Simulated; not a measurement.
# Simulated STM of Cu(100)-p(2x2)-Au, bridge site, part 2 of 3

Wanted: filled- and empty-state images of Cu(100)-p(2x2)-Au, bridge site.

Plane-wave DFT, PBE, built-in PAW (the session's first sound run).

So far, work function, upper face (eV): step 2 (relaxation) 4.62.

## (3) Images and spectra

This step: plane-wave DFT, PBE, built-in PAW; Tersoff-Hamann images.

In the Tersoff-Hamann model the current follows the density of the states between the Fermi level and the bias, at the tip's place. That density is a faint tail, so the mesh is dense, empty bands are added and converged tightly, and narrow windows give the spectrum.

Contents of input.yaml:

```yaml
crystal:
  lattice:
    - [5.1053109602, 0.0, 0.0]
    - [0.0, 5.1053109602, 0.0]
    - [0.0, 0.0, 24.8317506077]
  atoms:
    - { symbol: Cu, position: [0.25, 0.25, 0.3423036955] }
    - { symbol: Cu, position: [0.25, 0.75, 0.3423036955] }
    - { symbol: Cu, position: [0.75, 0.25, 0.3423036955] }
    - { symbol: Cu, position: [0.75, 0.75, 0.3423036955] }
    - { symbol: Cu, position: [0.0, 0.0, 0.4149928921] }
    - { symbol: Cu, position: [0.0, 0.5, 0.4149928921] }
    - { symbol: Cu, position: [0.5, 0.0, 0.4149928921] }
    - { symbol: Cu, position: [0.5, 0.5, 0.4149928921] }
    - { symbol: Cu, position: [0.25, 0.2526267638, 0.4885488145] }
    - { symbol: Cu, position: [0.25, 0.7473732362, 0.4885488145] }
    - { symbol: Cu, position: [0.75, 0.2519819761, 0.4894604661] }
    - { symbol: Cu, position: [0.75, 0.7480180239, 0.4894604661] }
    - { symbol: Cu, position: [-0.0061699967, 0.0, 0.5599290887] }
    - { symbol: Cu, position: [0.0018826385, 0.5, 0.5631756992] }
    - { symbol: Cu, position: [0.5061699967, 0.0, 0.5599290887] }
    - { symbol: Cu, position: [0.4981173615, 0.5, 0.5631756992] }
    - { symbol: Au, position: [0.25, 0.0, 0.6444921886] }
kpoints:
  mp_grid: { grid: [12, 12, 1] }
hamiltonian:
  xc: pbe
scf:
  occupations: { method: fermi_dirac, width: 0.05 }
  convergence: { dr2_threshold: 1.0e-09 }
  n_extra_bands: 33
efield:
  axis: 3
  dipole_correction: true
  ramp_position: 0.97
  ramp_width: 0.06
output:
  band_densities:
    - { e_range: [-0.05, 0] }
    - { e_range: [-0.4, 0] }
    - { e_range: [-1.2, 0] }
    - { e_range: [0, 0.05] }
    - { e_range: [0, 0.4] }
    - { e_range: [0, 1.2] }
    - { e_range: [-2.0, -1.8] }
    - { e_range: [-1.8, -1.6] }
    - { e_range: [-1.6, -1.4] }
    - { e_range: [-1.4, -1.2] }
    - { e_range: [-1.2, -1.0] }
    - { e_range: [-1.0, -0.8] }
    - { e_range: [-0.8, -0.6] }
    - { e_range: [-0.6, -0.4] }
    - { e_range: [-0.4, -0.2] }
    - { e_range: [-0.2, 0.0] }
    - { e_range: [0.0, 0.2] }
    - { e_range: [0.2, 0.4] }
    - { e_range: [0.4, 0.6] }
    - { e_range: [0.6, 0.8] }
    - { e_range: [0.8, 1.0] }
    - { e_range: [1.0, 1.2] }
    - { e_range: [1.2, 1.4] }
    - { e_range: [1.4, 1.6] }
    - { e_range: [1.6, 1.8] }
    - { e_range: [1.8, 2.0] }
  band_residual_tolerance: 0.0001
  dos: { projected: true, e_range: [-5, 4] }
  write_potential: true
  write_density: true
  volumetric_format: npy
```

Run with:

```bash
> dft run input.yaml --threads 4 --pin off --max-ram 12288MiB --backend cpu --events-out ev --progress --plain --runs-dir out
```

Numbers of over 12 decimals in the logs are rounded to 6 here.

What it wrote:

```text
[...]
Crystal: 17 atoms, lattice volume = 647.220 Å³
Basis set: ecut = 420 eV, 12643 PW (Γ)
Bands: 195, of which v1, the nominal top of the filled ones, is band 162 counted from 1 (161 counted from 0)
Symmetry: 4 space group operations
[...]
k-points: 49 of 144
[...]
SCF iter   1: F=—  HF=-119146.821139 eV  |F-HF|=—  |Δ(HF+E_count)|=         —  Δρ=1.70e-3  dr2=4.05e-2  ethr=1.77e-3  p=0.015 e·Å  D=4.24e-3 V/Å  ΔV_dip=-0.11 eV  dr2_dipole=2.16e-3  V_vac-E_F(+/−)=4.37/4.48 eV  ⟨swp⟩=6.9  Hψ=38585  notcnv=0  defer=780
[...]
SCF iter  13: F=-119146.842105 eV  HF=-119146.842105 eV  |F-HF|=1.31e-9  |Δ(HF+E_count)|=   2.09e-8  Δρ=3.46e-7  dr2=9.22e-10  ethr=1.00e-12  p=-0.017 e·Å  D=-4.68e-3 V/Å  ΔV_dip=0.12 eV  dr2_dipole=9.16e-11  V_vac-E_F(+/−)=4.63/4.51 eV  ⟨swp⟩=20.2  Hψ=47476  notcnv=0
SCF 1 converged in 13 iterations: F = -119146.842105 eV  dr2 = 9.22e-10
[...]
SCF converged after 13 iterations
Free energy (F): -119146.842105 eV
[...]
Internal energy: -119146.793525 eV  (E = F + TS)
E sigma→0 (E₀):  -119146.817815 eV
Entropy (-TS):   -0.048579 eV (-2.858 meV/atom)
Fermi energy:    2.323458 eV
Dipole field:    D = -0.004673 V/Å  (p = -0.016716 e·Å, saw-weighted, corrected)
Work function:   Φ+ = 4.6250 eV   Φ− = 4.5090 eV
[...]
--- Band table (eV; the first three rows and the last of 49) ---
  k-point 0: bands = [... 158 lower, 2.0068, 2.0186, 2.0226, 2.2950, 2.2951, 2.3427, 2.3865, 2.7766, ... 29 higher]
  k-point 1: bands = [... 158 lower, 1.6127, 2.0676, 2.0782, 2.3572, 2.3939, 2.5860, 2.8449, 2.9037, ... 29 higher]
  k-point 2: bands = [... 158 lower, 1.2554, 2.2116, 2.2189, 2.4908, 2.5615, 2.6311, 3.0709, 3.6675, ... 29 higher]
  k-point 48: bands = [... 158 lower, 1.1854, 1.2239, 1.2672, 1.9096, 2.5579, 2.6582, 2.6637, 3.4345, ... 29 higher]
--- Band densities, each state counted as filled ---
  window                                       electrons  max residual (eV)  cut levels
  e_range: [-0.05, 0]                           0.319444             1.3e-6           0
  e_range: [-0.4, 0]                            2.277778             1.3e-6           0
  e_range: [-1.2, 0]                            7.833333             1.3e-6           0
  e_range: [0, 0.05]                            0.319444             6.4e-6           0
  e_range: [0, 0.4]                             2.430556             2.9e-5           0
  e_range: [0, 1.2]                             6.569444             4.1e-5           0
  e_range: [-2, -1.8]                          14.097222             1.2e-6           0
  e_range: [-1.8, -1.6]                        17.888889             1.4e-6           0
  e_range: [-1.6, -1.4]                        15.416667             1.5e-6           0
  e_range: [-1.4, -1.2]                         3.555556             9.4e-7           0
  e_range: [-1.2, -1]                           1.861111             9.4e-7           0
  e_range: [-1, -0.8]                           1.236111             8.3e-7           0
  e_range: [-0.8, -0.6]                         1.416667             8.5e-7           0
  e_range: [-0.6, -0.4]                         1.041667             1.1e-6           0
  e_range: [-0.4, -0.2]                         1.000000             1.2e-6           0
  e_range: [-0.2, 0]                            1.277778             1.3e-6           0
  e_range: [0, 0.2]                             0.805556             2.6e-5           0
  e_range: [0.2, 0.4]                           1.625000             2.9e-5           0
  e_range: [0.4, 0.6]                           0.986111             4.1e-5           0
  e_range: [0.6, 0.8]                           0.888889             3.4e-5           0
  e_range: [0.8, 1]                             1.055556             3.3e-5           0
  e_range: [1, 1.2]                             1.208333             3.3e-5           0
  e_range: [1.2, 1.4]                           0.833333             2.2e-5           0
  e_range: [1.4, 1.6]                           1.166667             2.7e-5           0
  e_range: [1.6, 1.8]                           0.777778             2.0e-5           0
  e_range: [1.8, 2]                             1.000000             3.4e-5           0
```

Wall time 3.6 min (4 threads of Intel Xeon Platinum 8488C (Sapphire Rapids), shared host); peak memory 7.1 GiB.

This step gave:

| Item | Value |
| --- | --- |
| energy at zero smearing | -119146.8178 eV |
| work function, upper face | 4.625 eV |
| work function, lower face | 4.509 eV |
| dipole along the normal | -0.01672 e·Å |
| decay constant at -0.05 V | 1.228 Å⁻¹ |
| decay constant at -0.4 V | 1.214 Å⁻¹ |
| decay constant at -1.2 V | 1.235 Å⁻¹ |
| decay constant at +0.05 V | 1.157 Å⁻¹ |
| decay constant at +0.4 V | 1.195 Å⁻¹ |
| decay constant at +1.2 V | 1.062 Å⁻¹ |
| step between the vacuum levels | 0.1161 eV |

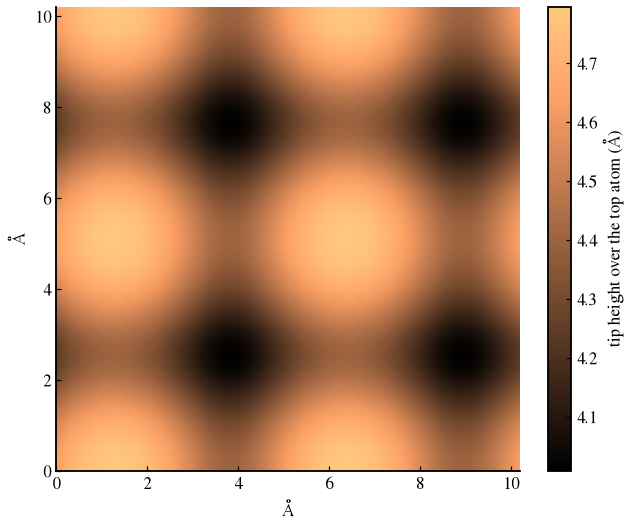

Tip height over the top atom over a1 and a2. Constant current at the density 1.030e-05 e/Å^3, sample bias +1.2 V. The cell is repeated, with its origin at the lower left corner.

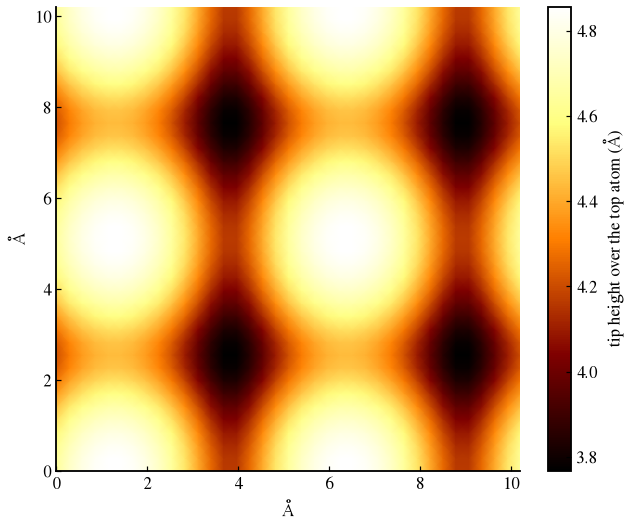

Tip height over the top atom over a1 and a2. Constant current at the density 1.376e-07 e/Å^3, sample bias -0.05 V. The cell is repeated, with its origin at the lower left corner.

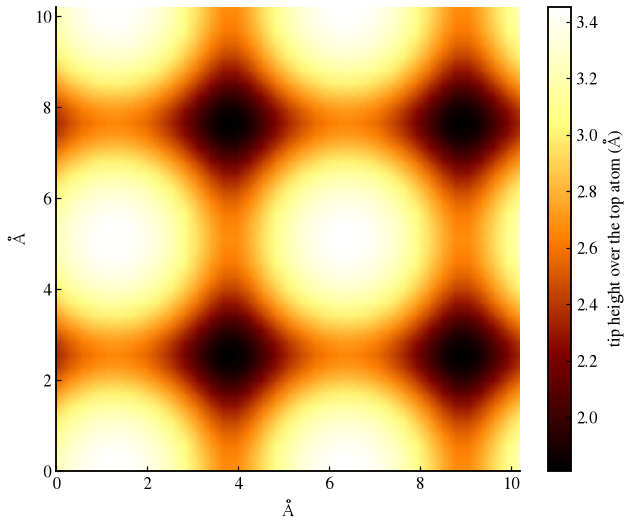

Tip height over the top atom over a1 and a2. Constant current at the density 4.315e-05 e/Å^3, sample bias -0.4 V. The cell is repeated, with its origin at the lower left corner.

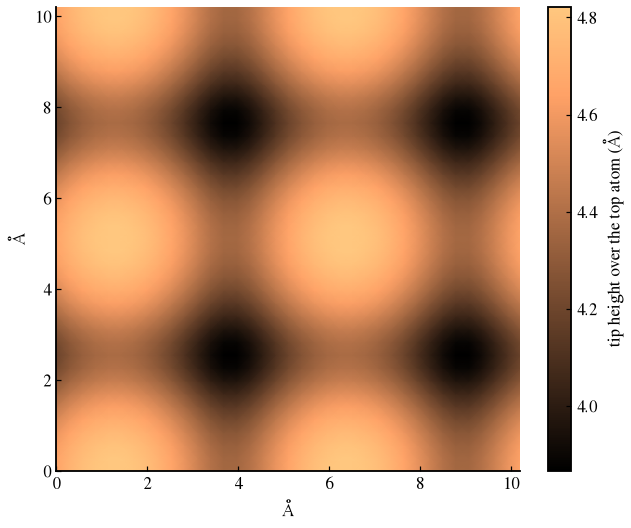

Tip height over the top atom over a1 and a2. Constant current at the density 1.152e-06 e/Å^3, sample bias -0.4 V. The cell is repeated, with its origin at the lower left corner.

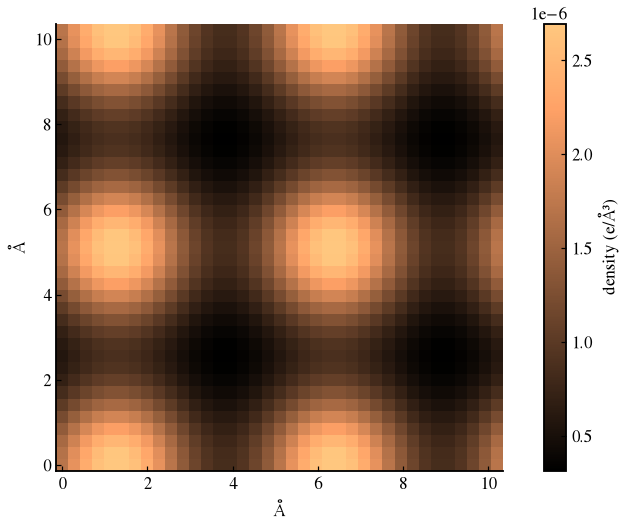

Density over a1 and a2. Constant height 4.5 Å over the top atom, sample bias -0.4 V. The cell is repeated, with its origin at the lower left corner.

The local density of states 4 A over the top atom by energy, zero at the Fermi level; values in e/(Å³ eV):

```
energy (eV)  mean over the cell  over Au (atom 17)  over Cu (atom 13)
      -1.90              1.9e-6             3.4e-6             1.8e-6
      -1.70              2.1e-6             5.3e-6             2.5e-6
      -1.50              2.7e-6             7.0e-6             4.3e-6
      -1.30              3.1e-6             7.5e-6             5.1e-6
      -1.10              3.4e-6             8.0e-6             5.2e-6
      -0.90              6.0e-6             1.5e-5             9.2e-6
      -0.70              7.0e-6             1.8e-5             1.1e-5
      -0.50              5.1e-6             1.4e-5             8.2e-6
      -0.30              5.0e-6             1.4e-5             8.1e-6
      -0.10              1.5e-5             3.7e-5             2.2e-5
      -0.03              9.5e-6             2.7e-5             1.5e-5
       0.03              2.0e-5             4.4e-5             3.0e-5
       0.10              1.1e-5             2.8e-5             1.6e-5
       0.30              1.5e-5             4.2e-5             2.5e-5
       0.50              1.2e-5             2.8e-5             1.8e-5
       0.70              2.5e-5             5.2e-5             3.5e-5
       0.90              2.7e-5             5.7e-5             3.8e-5
       1.10              5.9e-5             1.4e-4             8.7e-5
       1.30              1.5e-5             3.6e-5             2.4e-5
       1.50              4.9e-5             1.2e-4             7.6e-5
       1.70              9.4e-6             2.2e-5             1.5e-5
       1.90              6.0e-5             1.0e-4             7.7e-5
```

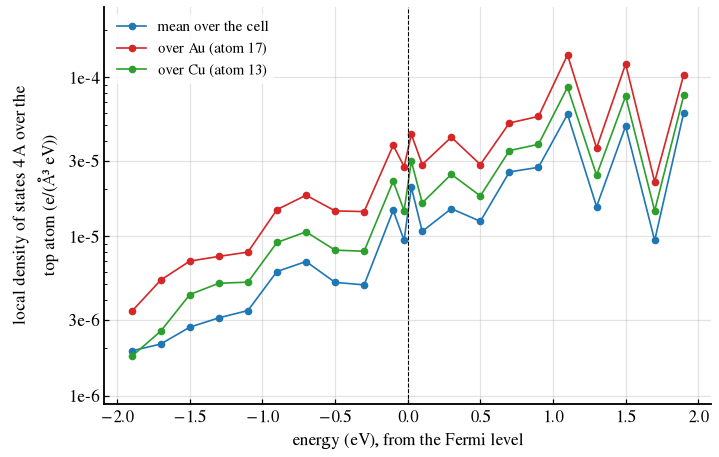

Local density of states 4 A over the top atom, plotted against energy.

States from 0 to 0.4 eV. The planar mean of the window's density by height over the top atom:

```
height over the top atom (Å)  planar mean of the window's density (e/Å³)
                        1.50                                     0.00140
                        1.75                                      8.6e-4
                        2.00                                      5.1e-4
                        2.25                                      3.0e-4
                        2.50                                      1.7e-4
                        2.75                                      9.7e-5
                        3.00                                      5.5e-5
                        3.25                                      3.1e-5
                        3.50                                      1.7e-5
                        3.75                                      9.4e-6
                        4.00                                      5.1e-6
                        4.25                                      2.8e-6
                        4.50                                      1.5e-6
                        4.75                                      8.4e-7
                        5.00                                      4.6e-7
                        5.25                                      2.5e-7
                        5.50                                      1.4e-7
                        5.75                                      7.5e-8
                        6.00                                      4.1e-8
                        6.25                                      2.2e-8
                        6.50                                      1.2e-8
                        6.75                                      6.5e-9
                        7.00                                      3.5e-9
```

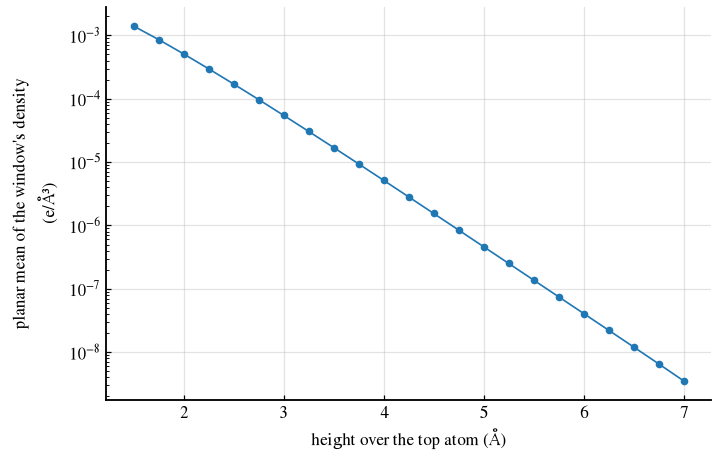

Planar mean of the window's density, plotted against height over the top atom.

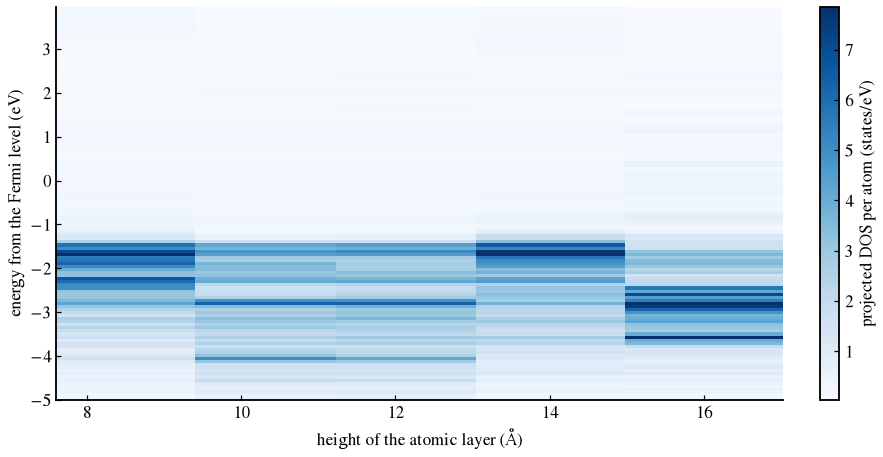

Projected DOS per atom over height of the atomic layer and energy from the Fermi level. Layers: Cu4 Cu4 Cu4 Cu4 Au from below.

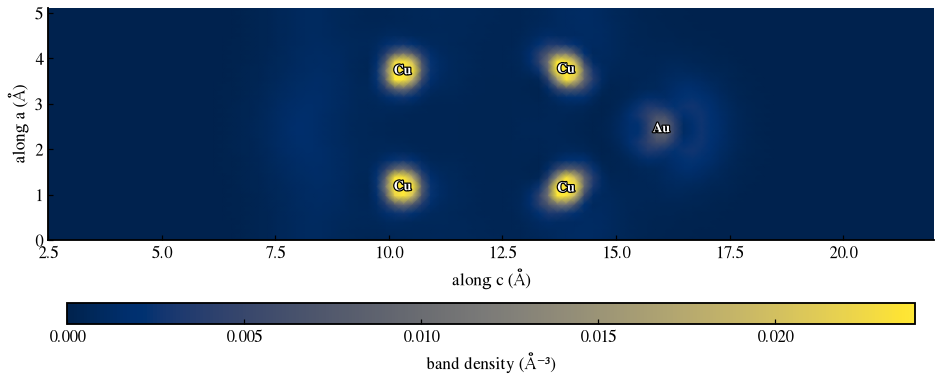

Band density in the ca plane at fractional y = 0.000, with atoms of Cu and Au within 0.2 Å of it. The map starts off the cell's origin, so that atoms lie inside it. The far vacuum is left out of the map.

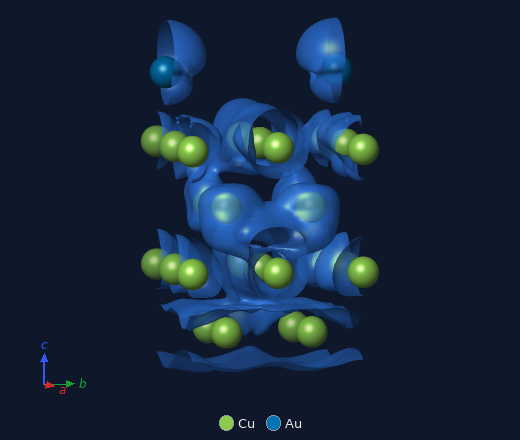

Surface of band density = 9.1e-4 Å⁻³, which holds about 70 % of the integral of its size.

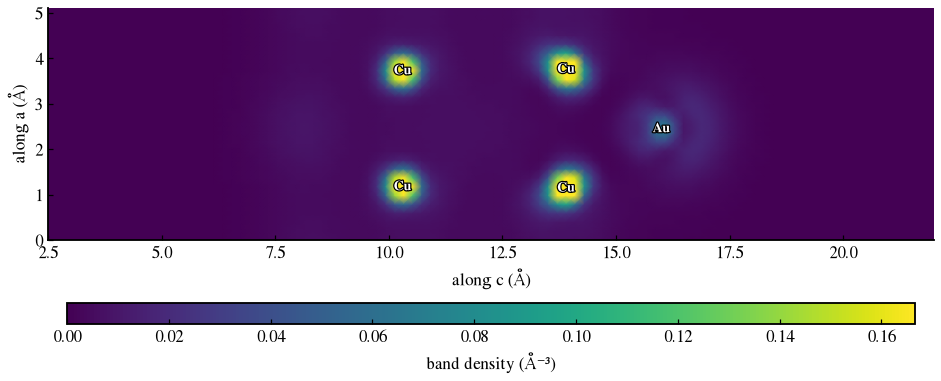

Band density in the ca plane at fractional y = 0.000, with atoms of Cu and Au within 0.2 Å of it. The map starts off the cell's origin, so that atoms lie inside it. The far vacuum is left out of the map.

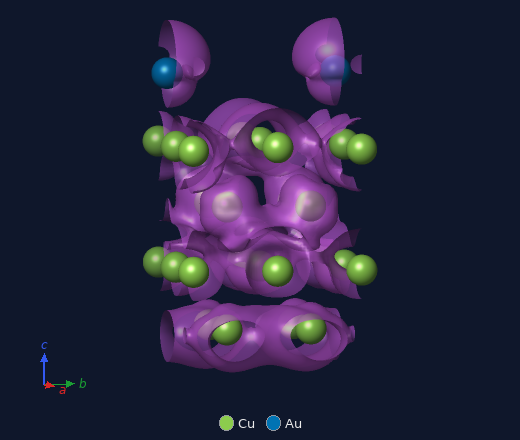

Surface of band density = 0.0059 Å⁻³, which holds about 70 % of the integral of its size.

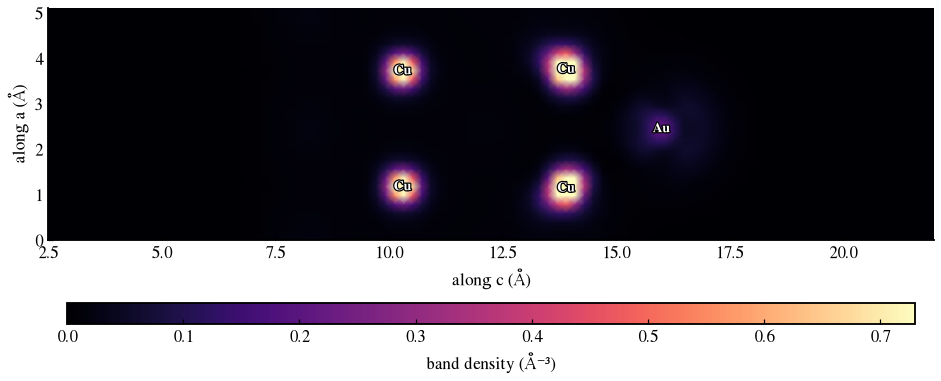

Band density in the ca plane at fractional y = 0.000, with atoms of Cu and Au within 0.2 Å of it. The map starts off the cell's origin, so that atoms lie inside it. The far vacuum is left out of the map.

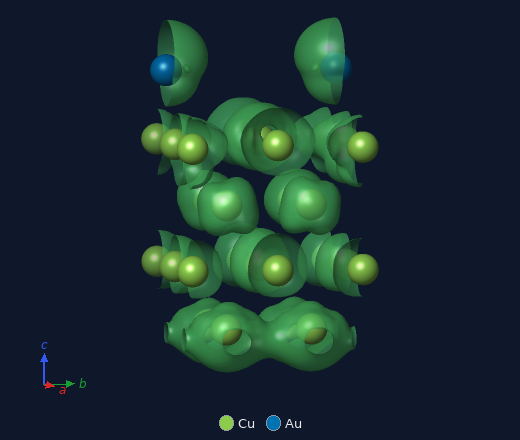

Surface of band density = 0.019 Å⁻³, which holds about 70 % of the integral of its size.

By hand: a state at energy E under a flat barrier decays with κ = 0.512 √(barrier in eV) Å⁻¹. For the window at +0.05 V the mean barrier is 4.63 − (+0.03) = 4.60 eV, so κ = 1.10 Å⁻¹ for states at the zone centre; the fit gives 1.16 Å⁻¹. It is larger, as for states with momentum along the surface, which decay faster.

Over the biases and setpoints the corrugation runs from 0.61 to 1.8 Å.

[end of part 2 of 3]

[Logs are printed without paths, hosts, clocks, repeated set-up lines and the standing remarks that a program may print on its own settings, such as how far it seeks lower states.]

[Hosts, paths, dates, database ids (printed as entryN), source tags and the programs' standing remarks are cut or masked in the printed files.]
